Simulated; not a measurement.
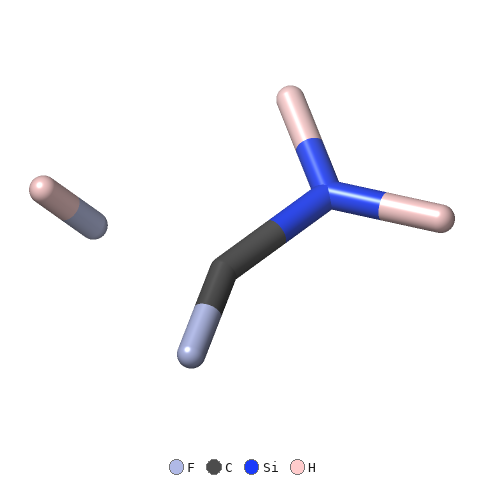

The species has charge +1 and is a spin singlet. The geometry was computed by an optimisation with PBE0-D4/def2-TZVP. No frequency run is at hand to confirm it as a minimum. Method: RKS PBE0-D4/def2-TZVPP.

> Estimate the dispersion correction.

−7.6 kJ/mol.

> What is the HOMO energy (Kohn–Sham orbital)?

−12.71 eV.

> Give the LUMO energy (Kohn–Sham orbital) at this level.

−8.18 eV.

Run time: the PBE0-D4/def2-TZVPP run behind this (7 atoms in its input) took 2.4 s on 2 threads of Arm Neoverse V2. The host was shared, so the time is rough. The program was a development build.
